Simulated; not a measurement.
# SrCaC4 (Ca on 50 % of the Sr sites, one arrangement): spectral function in the small cell's zone, part 3 of 4

Wanted: the spectral function A(k,E) of SrCaC4 (Ca on 50 % of the Sr sites, one arrangement) along the parent's path.

DFT, PBEsol, plane-wave PAW, default files, scalar-relativistic.

So far: Set-up; Relaxing the atoms; Effective bands.

The structure was built from a prototype and need not be the compound's stable phase.

### Step 3. Effective bands (continued)

How the area divides among the shells (%):

```csv
shell,21.2 eV,100 eV,150 eV,1486.7 eV,5414.7 eV
C 2s,4.8,29.8,25.1,9.9,7.3
C 2p,92.2,28.4,14.9,0.5,0.1
Ca 3p,0.0,33.6,47.2,34.3,18.5
Sr 4p,0.0,6.4,11.3,54.0,72.1
Ca 3d*,1.6,1.3,0.8,0.0,0.0
```

States with weight above 0.08 nearest the zero at Γ of the zone, within the window kept, -4.1 to 4.9 eV (levels that the program groups as degenerate share a row):

```csv
E (eV),"weight, total"
-2.01,0.96
-1.86,0.19
-1.35,0.85
-1.34,0.13
-1.26,0.12
-1.07,0.96
-0.96,0.84
-0.71,0.08
-0.60,0.94
-0.54,0.93
```

States with weight above 0.08 nearest the zero at C of the zone, within the window kept, -4.1 to 4.9 eV (levels that the program groups as degenerate share a row):

```csv
E (eV),"weight, total"
-1.79,0.83
-1.74,0.90
-1.52,0.72
-1.38,0.12
-1.28,0.32
-0.92,0.10
-0.67,0.25
-0.52,0.73
-0.47,0.65
-0.17,0.31
```

States with weight above 0.08 nearest the zero at C2 of the zone, within the window kept, -4.1 to 4.9 eV (levels that the program groups as degenerate share a row):

```csv
E (eV),"weight, total"
-1.79,0.83
-1.74,0.90
-1.52,0.72
-1.38,0.12
-1.28,0.32
-0.92,0.10
-0.67,0.25
-0.52,0.73
-0.47,0.65
-0.17,0.31
```

States with weight above 0.08 nearest the zero at Y2 of the zone, within the window kept, -4.1 to 4.9 eV (levels that the program groups as degenerate share a row):

```csv
E (eV),"weight, total"
-2.55,0.34
-2.54,0.89
-1.86,0.81
-1.35,0.15
-1.34,0.87
-1.26,0.88
-0.96,0.16
-0.80,0.94
-0.71,0.92
1.86,0.97
```

The largest force component on a free atom is 0.006 eV/Å, so the atoms are at rest for these settings too.

### Step 4. Before relaxation

The unrelaxed cell shows how much of the result comes from relaxation.

input.yaml reads:

```yaml
crystal:
  lattice:
    - [6.8205777678, 0.0, 0.0]
    - [0.0, -8.6306722932, 0.0]
    - [2.2363278701, 4.3153361466, -7.1942815194]
  atoms:
    - { symbol: Sr, position: [0.5, 0.46665, 0.25] }
    - { symbol: Sr, position: [0.5, 0.96665, 0.25] }
    - { symbol: Ca, position: [0.0, 0.71665, 0.25] }
    - { symbol: Ca, position: [0.0, 0.21665, 0.25] }
    - { symbol: Ca, position: [0.5, 0.03335, 0.75] }
    - { symbol: Ca, position: [0.5, 0.53335, 0.75] }
    - { symbol: Sr, position: [0.0, 0.28335, 0.75] }
    - { symbol: Sr, position: [0.0, 0.78335, 0.75] }
    - { symbol: C, position: [0.278, 0.802, 0.439] }
    - { symbol: C, position: [0.278, 0.302, 0.439] }
    - { symbol: C, position: [0.778, 0.052, 0.439] }
    - { symbol: C, position: [0.778, 0.552, 0.439] }
    - { symbol: C, position: [0.722, 0.613, 0.061] }
    - { symbol: C, position: [0.722, 0.113, 0.061] }
    - { symbol: C, position: [0.222, 0.863, 0.061] }
    - { symbol: C, position: [0.222, 0.363, 0.061] }
    - { symbol: C, position: [0.722, 0.698, 0.561] }
    - { symbol: C, position: [0.722, 0.198, 0.561] }
    - { symbol: C, position: [0.222, 0.948, 0.561] }
    - { symbol: C, position: [0.222, 0.448, 0.561] }
    - { symbol: C, position: [0.278, 0.887, 0.939] }
    - { symbol: C, position: [0.278, 0.387, 0.939] }
    - { symbol: C, position: [0.778, 0.137, 0.939] }
    - { symbol: C, position: [0.778, 0.637, 0.939] }
kpoints:
  mp_grid: { grid: [6, 4, 4] }
scf:
  occupations: { method: fermi_dirac, width: 0.05 }
  n_extra_bands: 25
hamiltonian:
  xc: pbesol
  pseudopotentials: { kind: paw }
output:
  forces: true
  stress: true
  efg: { contact_densities: true }
  dos:
    projected:
      site_lists:
        Sr1: [0, 1, 6, 7]
        Ca3: [2, 3, 4, 5]
        C9: [8, 9, 12, 13, 18, 19, 22, 23]
        C11: [10, 11, 14, 15, 16, 17, 20, 21]
    de: 0.05
    e_range: [-30, 12]
    method: { smearing: { sigma: 0.1, scheme: gaussian } }
  eigenstates:
    kpoints:
      - [0.0, 0.0, 0.0]
      - [0.0, -0.143898, 0.071949]
      - [0.0, -0.287796, 0.143898]
      - [0.0, -0.431694, 0.215847]
      - [0.0, 0.424408, 0.287796]
      - [0.0, 0.28051, 0.359745]
      # [... 32 more points ...]
      - [0.0, -0.330253, -0.3348735]
      - [0.0, -0.1651265, -0.41743675]
    e_range: [-9.0, 4.0]
    unfold: { supercell_matrix: [[1, 1, 0], [2, -2, 0], [-1, 1, -1]] }
```

The run is started by

```sh
dft run input.yaml --threads 8 --pin off --max-ram 12288MiB --backend cpu --events-out ev --progress --plain --runs-dir out
```

Numbers of over 12 decimals in the logs are rounded to 6 here.

The log of the run:

```text
[...]
Crystal: 24 atoms, lattice volume = 423.500 Å³
Basis set: ecut = 420 eV, 8289 PW (Γ), exchange–correlation on 96×120×120 points (8 copies of the dense FFT grid, shifted against one another)
Bands: 97, of which v1, the nominal top of the filled ones, is band 72 counted from 1 (71 counted from 0)
Symmetry: 8 space group operations
[...]
k-points: 34 of 96
[...]
SCF iter   1: F=—  HF=-25083.630721 eV  |F-HF|=—  |Δ(HF+E_count)|=         —  Δρ=5.99e-3  dr2=1.84e-1  ethr=1.77e-3  ⟨swp⟩=9.8  Hψ=18268  notcnv=0  defer=207
[...]
SCF iter   7: F=-25083.600266 eV  HF=-25083.600266 eV  |F-HF|=2.19e-8  |Δ(HF+E_count)|=   3.66e-7  Δρ=2.23e-6  dr2=1.95e-8  ethr=6.94e-11  ⟨swp⟩=15.7  Hψ=21684  notcnv=0
SCF 1 converged in 7 iterations: F = -25083.600266 eV  dr2 = 1.95e-8
[...]
SCF converged after 7 iterations
Free energy (F): -25083.600266 eV
[...]
Internal energy: -25083.600266 eV  (E = F + TS)
E sigma→0 (E₀):  -25083.600266 eV
Fermi energy:    5.508109 eV
[...]
--- Forces (eV/Å), atoms counted from 1 ---
  atom   1  Sr     0.00000000     0.02312995    -0.00000000
  atom   2  Sr     0.00000000     0.02312995    -0.00000000
  atom   3  Ca    -0.00000000    -0.29552549    -0.00000000
  atom   4  Ca    -0.00000000    -0.29552549    -0.00000000
  atom   5  Ca    -0.00000000     0.29552549     0.00000000
  atom   6  Ca    -0.00000000     0.29552549     0.00000000
  atom   7  Sr     0.00000000    -0.02312995    -0.00000000
  atom   8  Sr     0.00000000    -0.02312995    -0.00000000
  atom   9  C      0.70164740     7.49613859     8.85408444
  atom  10  C      0.70164740     7.49613859     8.85408444
  atom  11  C      1.43119718     7.88613799     8.85847421
  atom  12  C      1.43119718     7.88613799     8.85847421
  atom  13  C     -0.70164740     7.49613859    -8.85408444
  atom  14  C     -0.70164740     7.49613859    -8.85408444
  atom  15  C     -1.43119718     7.88613799    -8.85847421
  atom  16  C     -1.43119718     7.88613799    -8.85847421
  atom  17  C     -1.43119718    -7.88613799    -8.85847421
  atom  18  C     -1.43119718    -7.88613799    -8.85847421
  atom  19  C     -0.70164740    -7.49613859    -8.85408444
  atom  20  C     -0.70164740    -7.49613859    -8.85408444
  atom  21  C      1.43119718    -7.88613799     8.85847421
  atom  22  C      1.43119718    -7.88613799     8.85847421
  atom  23  C      0.70164740    -7.49613859     8.85408444
  atom  24  C      0.70164740    -7.49613859     8.85408444
  max |Σ_I F_I| component: 7.99e-15 eV/Å
--- Stress (GPa, compression-positive) ---
       -1.712149       0.000000       2.516596
        0.000000      12.708378       0.000000
        2.516597       0.000000      22.674857
  P = ⅓ Tr σ = 11.2237 GPa (112.237 kbar)
[...]
atom   1  Sr V_zz =    +3.740605   η = 0.1826   by run symmetry: allowed
            electrostatic potential = -5506.794870 V   contact ρ = 400382.713365 e/Å³
  atom   2  Sr V_zz =    +3.740605   η = 0.1826   by run symmetry: allowed
            electrostatic potential = -5506.794870 V   contact ρ = 400382.713365 e/Å³
  atom   3  Ca V_zz =    +1.377627   η = 0.0231   by run symmetry: allowed
            electrostatic potential = -2211.999775 V   contact ρ = 41137.788784 e/Å³
  atom   4  Ca V_zz =    +1.377627   η = 0.0231   by run symmetry: allowed
            electrostatic potential = -2211.999775 V   contact ρ = 41137.788784 e/Å³
  atom   5  Ca V_zz =    +1.377627   η = 0.0231   by run symmetry: allowed
            electrostatic potential = -2211.999775 V   contact ρ = 41137.788784 e/Å³
  atom   6  Ca V_zz =    +1.377627   η = 0.0231   by run symmetry: allowed
            electrostatic potential = -2211.999775 V   contact ρ = 41137.788784 e/Å³
  atom   7  Sr V_zz =    +3.740605   η = 0.1826   by run symmetry: allowed
            electrostatic potential = -5506.794870 V   contact ρ = 400382.713365 e/Å³
  atom   8  Sr V_zz =    +3.740605   η = 0.1826   by run symmetry: allowed
            electrostatic potential = -5506.794870 V   contact ρ = 400382.713365 e/Å³
  atom   9  C  V_zz =    -7.025356   η = 0.0459   by run symmetry: allowed
            electrostatic potential = -415.089675 V   contact ρ = 863.846040 e/Å³
  atom  10  C  V_zz =    -7.025356   η = 0.0459   by run symmetry: allowed
            electrostatic potential = -415.089675 V   contact ρ = 863.846040 e/Å³
  atom  11  C  V_zz =    -6.868479   η = 0.0680   by run symmetry: allowed
            electrostatic potential = -414.970144 V   contact ρ = 863.813628 e/Å³
  atom  12  C  V_zz =    -6.868479   η = 0.0680   by run symmetry: allowed
            electrostatic potential = -414.970144 V   contact ρ = 863.813628 e/Å³
  atom  13  C  V_zz =    -7.025356   η = 0.0459   by run symmetry: allowed
            electrostatic potential = -415.089675 V   contact ρ = 863.846040 e/Å³
  atom  14  C  V_zz =    -7.025356   η = 0.0459   by run symmetry: allowed
            electrostatic potential = -415.089675 V   contact ρ = 863.846040 e/Å³
  atom  15  C  V_zz =    -6.868479   η = 0.0680   by run symmetry: allowed
            electrostatic potential = -414.970144 V   contact ρ = 863.813628 e/Å³
  atom  16  C  V_zz =    -6.868479   η = 0.0680   by run symmetry: allowed
            electrostatic potential = -414.970144 V   contact ρ = 863.813628 e/Å³
  atom  17  C  V_zz =    -6.868479   η = 0.0680   by run symmetry: allowed
            electrostatic potential = -414.970144 V   contact ρ = 863.813628 e/Å³
  atom  18  C  V_zz =    -6.868479   η = 0.0680   by run symmetry: allowed
            electrostatic potential = -414.970144 V   contact ρ = 863.813628 e/Å³
  atom  19  C  V_zz =    -7.025356   η = 0.0459   by run symmetry: allowed
            electrostatic potential = -415.089675 V   contact ρ = 863.846040 e/Å³
  atom  20  C  V_zz =    -7.025356   η = 0.0459   by run symmetry: allowed
            electrostatic potential = -415.089675 V   contact ρ = 863.846040 e/Å³
  atom  21  C  V_zz =    -6.868479   η = 0.0680   by run symmetry: allowed
            electrostatic potential = -414.970144 V   contact ρ = 863.813628 e/Å³
  atom  22  C  V_zz =    -6.868479   η = 0.0680   by run symmetry: allowed
            electrostatic potential = -414.970144 V   contact ρ = 863.813628 e/Å³
  atom  23  C  V_zz =    -7.025356   η = 0.0459   by run symmetry: allowed
            electrostatic potential = -415.089675 V   contact ρ = 863.846040 e/Å³
  atom  24  C  V_zz =    -7.025356   η = 0.0459   by run symmetry: allowed
            electrostatic potential = -415.089675 V   contact ρ = 863.846040 e/Å³
--- Band table (eV; the first three rows and the last of 34) ---
  k-point 0: bands = [... 68 lower, 3.8880, 3.9511, 3.9511, 4.1131, 6.6185, 7.8955, 8.5332, 8.6029, ... 21 higher]
  k-point 1: bands = [... 68 lower, 3.9252, 4.0349, 4.1115, 4.1475, 6.9497, 7.9878, 8.6443, 8.6906, ... 21 higher]
  k-point 2: bands = [... 68 lower, 3.9527, 3.9527, 4.1064, 4.2579, 7.8487, 7.8487, 8.2897, 8.2897, ... 21 higher]
  k-point 33: bands = [... 68 lower, 3.9291, 4.0026, 4.0316, 4.0316, 7.6994, 7.7056, 8.3458, 8.3458, ... 21 higher]
```

The job ended after 22 s (8 threads of Intel Xeon at 2.60GHz (Ice Lake), shared host; peak memory 2.7 GiB).

This step gave:

* free energy: -25083.6003 eV
* Fermi energy: 5.508 eV
* pressure: 11.22 GPa
* gap on the k-mesh: 2.361 eV
* share of occupied states in no projected shell: 0.0133 of the occupied states in the window

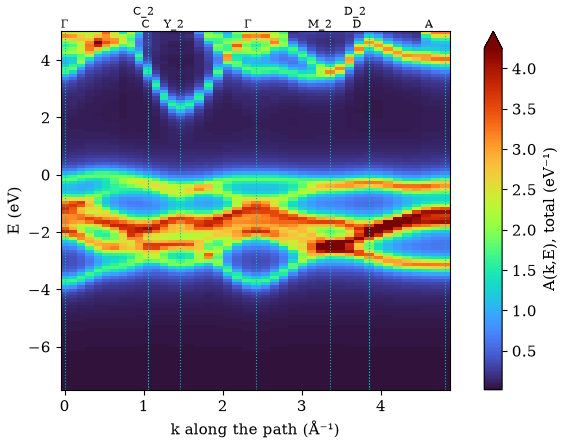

A(k,E), total over k along the path and E. Zero: valence-band maximum.

Peaks of A(k,E) at the labelled points: for each region the eleven nearest the zero at most, each over 6 % of that point's highest, and the highest may be left out; weight and spread sum the levels within three half widths or 0.3 eV, so near peaks share levels. Peaks of the spectral function, the first 40 of 42 rows:

```csv
point,weight on,E (eV),A (1/eV),weight near the peak,rms spread of levels (eV)
Γ,total,-3.73,1.658,0.981,0
Γ,total,-1.97,3.832,3.131,0.2
Γ,total,-1.61,3.25,4.957,0.346
Γ,total,-1.19,3.726,3.988,0.259
Γ,total,-0.15,1.833,1.01,0.075
Γ,total,3.65,1.797,0.978,0
Γ,total,4.29,2.036,2.886,0.27
Γ,total,4.83,3.131,2.886,0.27
C,total,-2.49,3.715,4.899,0.379
C,total,-1.91,4.159,3.665,0.258
C,total,-0.31,2.543,1.994,0.151
C,total,3.63,1.591,0.98,0
C,total,4.59,0.282,0.227,0.206
C_2,total,-2.49,3.715,4.899,0.379
C_2,total,-1.91,4.159,3.665,0.258
C_2,total,-0.31,2.543,1.994,0.151
C_2,total,3.63,1.591,0.98,0
C_2,total,4.59,0.282,0.227,0.206
Y_2,total,-3.11,1.938,0.983,0
Y_2,total,-2.43,3.586,2.971,0.243
Y_2,total,-1.91,2.813,4.869,0.403
Y_2,total,-1.55,3.631,3.043,0.206
Y_2,total,-0.67,2.395,2.037,0.175
Y_2,total,-0.45,2.29,1.998,0.157
Y_2,total,2.37,1.603,0.986,0
M_2,total,-2.49,4.992,3.94,0.111
M_2,total,-1.65,3.598,2.013,0.033
M_2,total,-0.39,2.908,1.988,0.076
M_2,total,3.59,3.152,2.008,0.069
D,total,-2.81,3.455,1.998,0.058
D,total,-2.07,4.449,3.993,0.168
D,total,-0.29,3.26,2.001,0.025
D,total,4.59,3.092,1.991,0.078
D_2,total,-2.81,3.455,1.998,0.058
D_2,total,-2.07,4.449,3.993,0.168
D_2,total,-0.29,3.26,2.001,0.025
D_2,total,4.59,3.092,1.991,0.078
A,total,-3.15,3.238,1.979,0.052
A,total,-1.61,4.082,3.987,0.183
A,total,-1.29,4.117,3.987,0.183
```

Edge weights, by row:

```csv
state (among the solved points),E (eV),k1,k2,k3,weight
valence top,0.007,0.1762,0.8238,0,0.923
valence top,0.007,0.6762,0.3238,0,0.077
conduction bottom,2.361,0.5,0.5,0,0.986
conduction bottom,2.361,0,0,0,0.014
```

The DOS has structure finer than the step of the table below, so its rows give means over 2 eV, whole bins alone (the curve runs from -21.8 to 6.08 eV). Peaks (eV: height): total -19.9: 96.9, -14.7: 69.2, -12.2: 46.9, -1.6: 46.3; C 2p -12.2: 12.0, -2.9: 13.9, -1.6: 43.6, -0.3: 21.5; C 2s -12.2: 30.1, -2.9: 6.79, -0.3: 6.77; Sr 5s -12.4: 0.693, -3.0: 1.17, -0.4: 1.11, 5.9: 0.540; Ca 3d* -0.3: 2.01.

* holds the states left over by the projection beside any projected weight of its own. Table of DOS by E, zero at the valence-band maximum; means over each step; 7 of 10 lines; values in states/eV/cell:

```csv
E (eV),total,C 2p,C 2s,Sr 5s,Ca 3d*,Ca 4s,Sr 5p
-20,12.0,0.0918,0.0297,0.0123,0,0.00375,0
-18,0,0,0,0,0,0,0
-16,0.0614,0.00136,0.00462,1.1e-4,0,5.0e-4,0
-14,11.9,0.311,0.397,0.0233,0,0.0372,0
-12,8.00,2.04,5.18,0.123,3.4e-4,0.0876,0.476
-10,0,0,0,0,0,0,0
-8,0,0,0,0,0,0,0
-6,0,0,0,0,0,0,0
-4,3.23,1.86,0.905,0.170,0.0423,0.213,0.0215
-2,20.8,17.2,2.34,0.336,0.352,0.252,0.188
0,8.00,5.43,1.52,0.275,0.454,0.252,0.0541
2,0.314,0.172,0.00144,9.2e-4,0.138,6.3e-4,2.4e-4
4,8.11,3.63,0.0893,0.0440,4.28,0.0507,0.00540
```

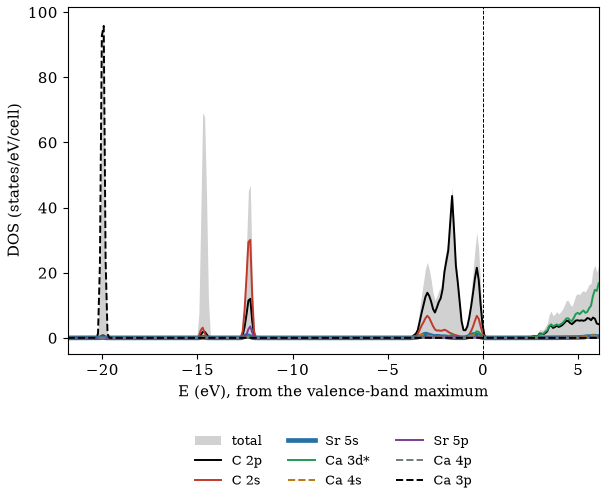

DOS against E.

(Continued in part 4 of 4.)

[Logs are printed without paths, hosts, clocks, repeated set-up lines and the standing remarks that a program may print on its own settings, such as how far it seeks lower states.]

[Hosts, paths, dates, database ids (printed as entryN), source tags and the programs' standing remarks are cut or masked in the printed files.]

[Maps of the electrostatic potential energy from the program leave out the sawtooth potential of an applied field or a dipole correction, so their vacuum need not be flat; work functions include it.]
